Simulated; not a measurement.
# SiC/MgB2: a contact from a semiconductor to a metal, part 5 of 5

Wanted: barrier heights, local density of states and T(E) for SiC/MgB2. The semiconductor is SiC zinc blende(111), undoped, with its far face capped by hydrogen, and the metal is MgB2 AlB2(0001), in direct contact. After relaxation the nearest pair at the metal is B–Si at 2.68 Å, at a slant, too long for a bond. The common net has a side of 3.097 Å, which strains the semiconductor by +0.0 % and the metal by +0.9 %, against typed lattice constants near PBE's. The first steps treat the bulk crystals alone.

PBE DFT, plane waves, PAW files (the session's first sound run).

So far. Step 6 (T(E) from the semiconductor into the metal, atomic …): The semiconductor's channels close between -0.85 and +0.55 eV. In the worse lead the potential repeats within 32 meV, which the program flags as too much for a lead, so the metal lead, which has this step, is on the short side. At one or more of this run's solves the program warned of density in the dipole ramp over its bound, where dipole, forces and levels can be off.

### Step 8. A check of the settings: scf.algorithm = "density_mixing"

This step: PBE DFT, plane waves, PAW files; ballistic transmission by layer matching between semi-infinite leads; changed: scf.algorithm = "density_mixing".

It is meant to test whether the numerical route changes the result or only the time. Where the input is shown as a difference, that is against the step before, not the twin.

The input, input.yaml:

```yaml
crystal:
  lattice:
    - [3.097, 0.0, 0.0]
    - [-1.5485, 2.6820806755, 0.0]
    - [0.0, 0.0, 59.8821100505]
  atoms:
    - { symbol: C, position: [0.66666667, 0.33333333, 0.1352657746] }
    - { symbol: Si, position: [0.0, 0.0, 0.1458216707] }
    - { symbol: C, position: [0.0, 0.0, 0.1774932851] }
    - { symbol: Si, position: [0.33333333, 0.66666667, 0.1880491812] }
    - { symbol: C, position: [0.33333333, 0.66666667, 0.2197207956] }
    - { symbol: Si, position: [0.66666667, 0.33333333, 0.2302766917] }
    - { symbol: C, position: [0.66666667, 0.33333333, 0.2619483061] }
    - { symbol: Si, position: [0.0, 0.0, 0.2725042022] }
    - { symbol: C, position: [0.0, 0.0, 0.3041758166] }
    - { symbol: Si, position: [0.33333333, 0.66666667, 0.3147317127] }
    - { symbol: C, position: [0.33333333, 0.66666667, 0.3464033271] }
    - { symbol: Si, position: [0.66666667, 0.33333333, 0.3569592232] }
    - { symbol: C, position: [0.66666667, 0.33333333, 0.3886242111] }
    - { symbol: Si, position: [0.0, 0.0, 0.3991733023] }
    - { symbol: C, position: [0.0, 0.0, 0.4308449094] }
    - { symbol: Si, position: [0.33333333, 0.66666667, 0.4413855334] }
    - { symbol: C, position: [0.33333333, 0.66666667, 0.4730652873] }
    - { symbol: Si, position: [0.66666667, 0.33333333, 0.4835794673] }
    - { symbol: C, position: [0.66666667, 0.33333333, 0.5152961437] }
    - { symbol: Si, position: [0.0, 0.0, 0.5269455926] }
    - { symbol: B, position: [0.33333333, 0.66666667, 0.5602727123] }
    - { symbol: B, position: [0.66666667, 0.33333333, 0.5607206845] }
    - { symbol: Mg, position: [0.0, 0.0, 0.5897822642] }
    - { symbol: B, position: [0.33333333, 0.66666667, 0.6190524601] }
    - { symbol: B, position: [0.66666667, 0.33333333, 0.6190524601] }
    - { symbol: Mg, position: [0.0, 0.0, 0.6483914813] }
    - { symbol: B, position: [0.33333333, 0.66666667, 0.6777305026] }
    - { symbol: B, position: [0.66666667, 0.33333333, 0.6777305026] }
    - { symbol: Mg, position: [0.0, 0.0, 0.7070695239] }
    - { symbol: B, position: [0.33333333, 0.66666667, 0.7364085452] }
    - { symbol: B, position: [0.66666667, 0.33333333, 0.7364085452] }
    - { symbol: Mg, position: [0.0, 0.0, 0.7657475665] }
    - { symbol: B, position: [0.33333333, 0.66666667, 0.7950865877] }
    - { symbol: B, position: [0.66666667, 0.33333333, 0.7950865877] }
    - { symbol: Mg, position: [0.0, 0.0, 0.824425609] }
    - { symbol: B, position: [0.33333333, 0.66666667, 0.8537646303] }
    - { symbol: B, position: [0.66666667, 0.33333333, 0.8537646303] }
    - { symbol: Mg, position: [0.0, 0.0, 0.8831036516] }
    - { symbol: H, position: [0.66666667, 0.33333333, 0.1168963484] }
kpoints:
  mp_grid: { grid: [12, 12, 1] }
scf:
  occupations: { method: fermi_dirac, width: 0.1 }
  max_iter: 150
  algorithm: density_mixing
hamiltonian:
  xc: pbe
efield:
  axis: 3
  dipole_correction: true
output:
  transmission:
    kmesh: [18, 18]
    e_range: [-2.5, 2.5]
    de: 0.05
    leads: [[5, 7], [29, 32]]
  dos: { projected: true, e_range: [-6, 5], de: 0.05 }
  write_potential: true
  write_density: true
  volumetric_format: npy
```

Run with:

```bash
dft run input.yaml --threads 4 --pin off --max-ram 10240MiB --backend cpu --events-out ev --progress --plain --runs-dir out
```

Numbers of over 12 decimals in the logs are rounded to 6 here.

Output:

```text
[...]
Crystal: 39 atoms, lattice volume = 497.405 Å³
Basis set: ecut = 420 eV, 9681 PW (Γ)
Bands: 128, of which v1, the nominal top of the filled ones, is band 89 counted from 1 (88 counted from 0)
Symmetry: 6 space group operations
[...]
k-points: 19 of 144 (time reversal used)
[...]
SCF iter   1: F=—  HF=-22301.611532 eV  |F-HF|=—  |Δ(HF+E_count)|=         —  Δρ=3.71e-3  dr2=8.79e0  ethr=1.77e-3  p=-0.123 e·Å  D=-4.46e-2 V/Å  ΔV_dip=2.67 eV  dr2_dipole=1.51e1  V_vac-E_F(+/−)=4.14/1.44 eV  ⟨swp⟩=7.8  Hψ=12294  notcnv=0  defer=265
[...]
SCF iter  15: F=-22301.477402 eV  HF=-22301.477402 eV  |F-HF|=2.19e-8  |Δ(HF+E_count)|=   3.88e-9  Δρ=1.18e-6  dr2=3.11e-8  ethr=5.65e-11  p=-0.039 e·Å  D=-1.40e-2 V/Å  ΔV_dip=0.84 eV  dr2_dipole=3.02e-10  V_vac-E_F(+/−)=4.21/3.40 eV  ⟨swp⟩=19.7  Hψ=12113  notcnv=0
[...]
SCF 1 converged in 15 iterations: F = -22301.477402 eV  dr2 = 3.11e-8
[...]
transmission: 162 of 1591 steps passed
transmission: 322 of 1591 steps passed
[...]
transmission: 1591 of 1591 steps passed
[...]
SCF converged after 15 iterations
Free energy (F): -22301.477402 eV
[...]
Internal energy: -22301.317519 eV  (E = F + TS)
E sigma→0 (E₀):  -22301.397461 eV
Entropy (-TS):   -0.159883 eV (-4.100 meV/atom)
Fermi energy:    6.715446 eV
Dipole field:    D = -0.014024 V/Å  (p = -0.038550 e·Å, saw-weighted, corrected)
Work function:   Φ+ = 4.2156 eV (in doubt: plateau slope 1.8e-1 eV/Å)   Φ− = 3.4036 eV
[...]
--- Band table (eV; the first three rows and the last of 19) ---
  k-point 0: bands = [... 85 lower, 7.3562, 7.3562, 7.4291, 7.4291, 8.8901, 9.4078, 9.6020, 10.2896, ... 35 higher]
  k-point 1: bands = [... 85 lower, 6.8976, 6.9939, 7.0708, 7.1373, 8.9883, 9.5314, 9.6977, 10.3746, ... 35 higher]
  k-point 2: bands = [... 85 lower, 6.2804, 6.3813, 6.4572, 6.5024, 9.2642, 9.8788, 9.8943, 10.4185, ... 35 higher]
  k-point 18: bands = [... 85 lower, 5.3298, 5.9095, 6.0054, 6.6593, 6.8421, 7.2904, 7.4442, 7.7041, ... 35 higher]
--- Transmission ---
  basis      : 73 plane waves across, 43 finite elements along
  points     : 37, standing for a mesh of 18 x 18
[...]
channels       : 0.000000e0 a spin
[...]
slowest decay  : 0.1882 /Å at (0.5000, 0.0000)
[...]
channels       : 7.901235e-1 a spin
[...]
slowest decay  : 0.1129 /Å at (0.3333, 0.1111)
  junction   : crystal 0 to crystal 1, 19.48 to 42.04 Å
    transmission   : 0.000000e0 a spin
[...]
```

Wall time 2.3 min (4 threads of Arm Neoverse V2, shared host); peak memory 2.4 GiB.

Numbers from this step:

```yaml
free_energy: -22301.4774 eV
fermi_energy: 6.715 eV
potential_step_in_the_upper_lead: 32 meV
```

One spin. Table of transmission, zone mean by energy, zero at the Fermi level:

```
energy (eV)  transmission, zone mean
    -2.5000                    0.451
    -2.3500                    0.422
    -2.2500                    0.422
    -2.0000                    0.275
    -1.9000                    0.335
    -1.7500                    0.196
    -1.5000                    0.115
    -1.2500                   0.0165
    -1.0000                   0.0126
    -0.7500                        0
    -0.5000                        0
    -0.2500                        0
     0.0000                        0
     0.2500                        0
     0.5000                        0
     0.7500                  0.00350
     1.0000                   0.0125
     1.2500                   0.0370
     1.5000                   0.0577
     1.7500                   0.0966
     2.0000                    0.116
     2.2500                    0.141
     2.5000                    0.169
```

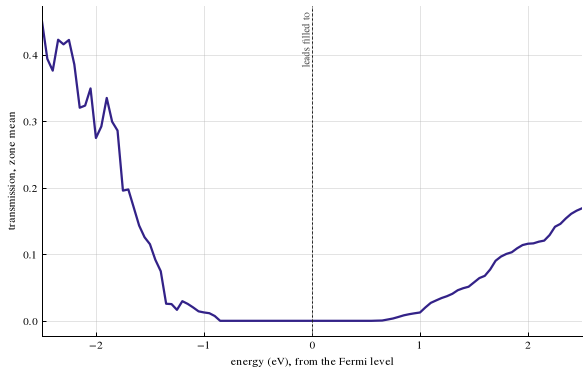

Transmission, zone mean, plotted against energy.

One spin. Open channels, zone mean against energy, zero at the Fermi level:

```
energy (eV)  lower lead  upper lead
    -2.5000        1.58        1.08
    -2.2500        1.41        1.06
    -2.0000        1.30       0.926
    -1.7500       0.972       0.855
    -1.5000       0.620       0.855
    -1.2500       0.435       0.762
    -1.0000       0.157       0.827
    -0.7500           0       0.920
    -0.5000           0       0.809
    -0.2500           0       0.827
     0.0000           0       0.790
     0.2500           0       0.735
     0.5000           0       0.620
     0.7500      0.0278       0.577
     1.0000      0.0648       0.577
     1.2500       0.139       0.614
     1.5000       0.213       0.596
     1.7500       0.306       0.633
     2.0000       0.343       0.716
     2.2500       0.472       0.772
     2.5000       0.528       0.827
```

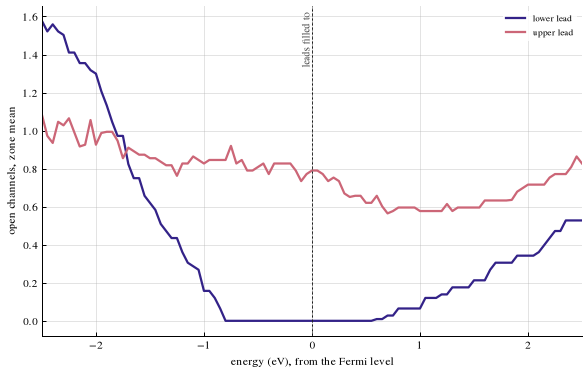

Open channels, zone mean, plotted against energy.

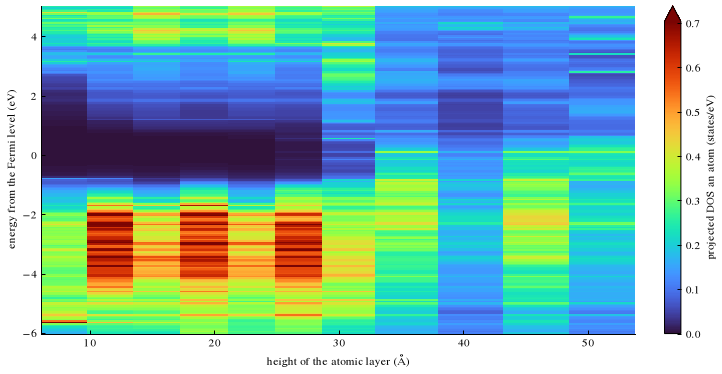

Projected DOS an atom over height of the atomic layer and energy from the Fermi level. Layers: H C Si C Si C Si C Si C Si C Si C Si C Si C Si C Si B2 Mg B2 Mg B2 Mg B2 Mg B2 Mg B2 Mg; projections on atoms miss part of the total, and the computed bands can run out at the top of the range; a column is the mean of 3 neighbouring layers, the last of those left over.

The energy agrees with the twin's within 2e-6 eV and the result to the printed digits, after as many cycles: the change makes no difference here. At one or more of this run's solves the program warned of density in the dipole ramp over its bound, where dipole, forces and levels can be off.

### Step 9. Summary of results

```json
{"valence edge of the semiconductor lead against the Fermi level, 6 planes": "-0.85 eV", "conduction edge of the semiconductor lead against the Fermi level, 6 planes": "+0.60 eV", "valence edge of the semiconductor lead against the Fermi level, 10 planes": "-0.85 eV", "conduction edge of the semiconductor lead against the Fermi level, 10 planes": "+0.55 eV", "valence edge of the semiconductor lead against the Fermi level, PBEsol": "-0.80 eV", "conduction edge of the semiconductor lead against the Fermi level, PBEsol": "+0.50 eV"}
```

What this shows: The metal's Fermi level lies in the gap of the semiconductor, 0.60 eV under the first conduction channel and 0.85 eV over the last valence one, as read in the lead, away from the contact; bands can bend on the way there. The edges are read from the typed mesh and energy grid, to 0.05 eV at best. Adding 4 atomic planes to the layer under the metal moves the conduction edge by -0.05 eV, about one grid step or less. PBEsol moves the edges to -0.80 and +0.50 eV, 1.30 eV apart on the grid against 1.45 eV. The semiconductor is undoped and only a few nanometres thick, with its far face capped by hydrogen. A semilocal functional narrows gaps, and the two barriers add up to the gap, so their sum is too small. No spin-orbit coupling, phonons, disorder or image charges enter; the interfaces are ordered, one cell wide and lattice-matched by strain. Semilocal gaps are too small, which can bring a band edge of the barrier nearer to the Fermi level than it is.

[Logs are printed without paths, hosts, clocks, repeated set-up lines and the standing remarks that a program may print on its own settings, such as how far it seeks lower states.]

[Hosts, paths, dates, database ids (printed as entryN), source tags and the programs' standing remarks are cut or masked in the printed files.]
